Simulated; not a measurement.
# Settings and their price: generalised stacking fault on (110) of a LiCl-LiBr solid solution (56 atoms)

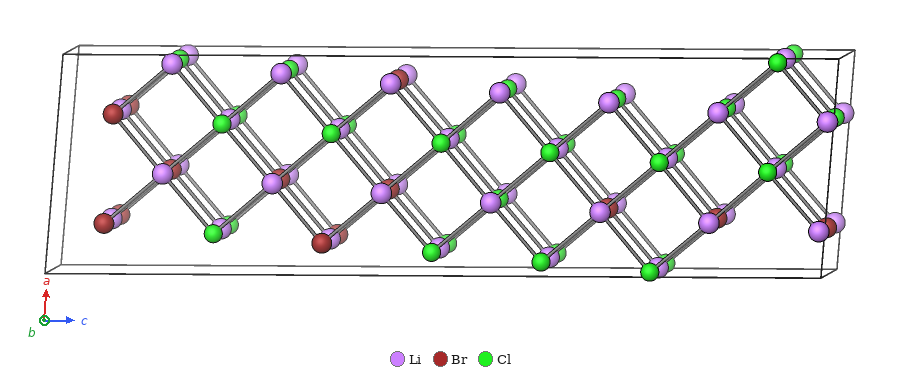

The cell (lithium purple, bromine red, chlorine green). Some periodic images of atoms are drawn too.

The cell holds 56 atoms: 28 Li, 10 Br and 18 Cl. Cell: a = 7.448 Å, b = 5.266 Å, c = 26.357 Å, α = 90.0°, β = 85.3°, γ = 90.0°. It derives from LiCl and LiBr. Rock-salt LiCl lattice (a = 5.2663 Å, the value set for the mixture), cell with z along [110], 2 x 1 x 7 periods; the third cell vector is tilted by 0.583 of 1/2[1-10] and lengthened by 0.2 Å, so the cell holds one fault; displaced by a Gaussian of 0.01 Å; 10 of 28 Cl sites given to Br at random (lattice constant by Vegard's rule between LiCl and LiBr).

Geometry: as built.

Reference run: Kohn-Sham DFT, PBE, PAW (set soft_2), plane waves, cutoff 420 eV, k-mesh 2×3×1, fermi-dirac smearing of 0.05 eV.

- r.m.s. force component: 0.4546 eV/Å
- pressure: 1.318 GPa
- gap (highest filled to lowest empty level): 5.346 eV
- SCF cycles: 7
- time: 50 s on 4 threads of Intel Xeon Platinum 8259CL at 2.50GHz (Skylake/Cascade Lake), shared host

Q: Estimate how much each variant changes the results, and its time and memory.
- functional RPBE
- support functions high
- own harder PAW set (780 eV)
- cutoff 250 eV
- accuracy high
- support functions low
- dispersion D3(BJ)+ATM
- scf.algorithm = "density_mixing"

Differences are against the plane-wave reference (Kohn-Sham DFT, PBE, PAW (set soft_2), plane waves), whose r.m.s. force component is 0.455 eV/Å. Energies are set beside the reference only for runs with its functional, potentials and electron count. The program adds a Pulay correction for the finite basis to its stress, so pressure follows the cutoff otherwise than in a code without one. Times are for 4 threads of Intel Xeon Platinum 8259CL at 2.50GHz (Skylake/Cascade Lake), shared host. The reference's time includes the DOS, ELF and grids, which some other runs skip.

```tsv
run	Δ force, r.m.s. (meV/Å)	share of r.m.s. force (%)	Δ energy (meV/atom)	Δ pressure (GPa)	Δ gap (eV)	cycles	time	host memory (GiB)
reference	-	-	-	-	-	7	50 s	3.0
functional RPBE	11.7	2.58	-	1.83	0.263	7	41 s	3.0
support functions high	0.045	0.0099	-0.293	-0.0026	-3.0e-4	19	4.2 min	3.3
own harder PAW set (780 eV)	0.21	0.0463	-	-1.0e-4	-0.0012	9	2.2 min	6.1
cutoff 250 eV	1.72	0.379	68.0	-0.0728	0.0312	8	19 s	1.7
accuracy high	0.008	0.0018	-2.0e-4	0	0	9	39 s	3.1
support functions low	0.136	0.0299	-0.250	0.0015	9.0e-4	15	89 s	1.6
dispersion D3(BJ)+ATM	1.32	0.291	-	-1.86	0	7	35 s	3.1
scf.algorithm = "density_mixing"	0	1.0e-4	0	0	0	7	36 s	3.0
```

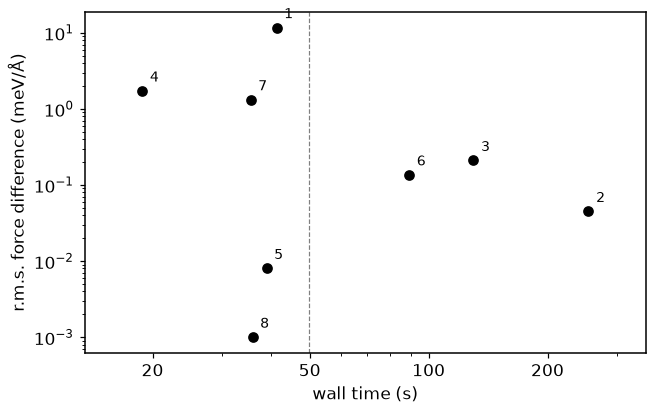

Force difference from the reference against wall time; the dashed line marks the reference's time. Points: 1 functional RPBE; 2 support functions high; 3 own harder PAW set (780 eV); 4 cutoff 250 eV; 5 accuracy high; 6 support functions low; 7 dispersion D3(BJ)+ATM; 8 scf.algorithm = "density_mixing".

Scf.algorithm = "density_mixing" had no effect here: forces stay within 0.002 meV/Å and the energy within 0.002 meV/atom. Among the changes of functional, dispersion, potentials or spin set against this reference, functional RPBE moves the forces most, by 12 meV/Å r.m.s. (2.6 %). Among numerical settings that move the forces the force difference runs from 0.008 meV/Å (accuracy high) to 1.7 meV/Å (cutoff 250 eV). At 56 atoms the fastest of the runs at a preset level, support functions low, takes roughly 1.8 times the time of plane waves (whose run also made extra analyses, so the like-for-like ratio is larger), in 15 SCF cycles against 7. Differences between support functions and plane waves include what basis error the plane-wave run still has. The cell is under 6 Å thick along one periodic direction, so every atom has periodic images of itself close by, which move with it and show among its neighbours and in g(r).

[Logs are printed without paths, hosts, clocks, repeated set-up lines and the standing remarks that a program may print on its own settings, such as how far it seeks lower states.]

[Hosts, paths, dates, database ids (printed as entryN), source tags and the programs' standing remarks are cut or masked in the printed files.]
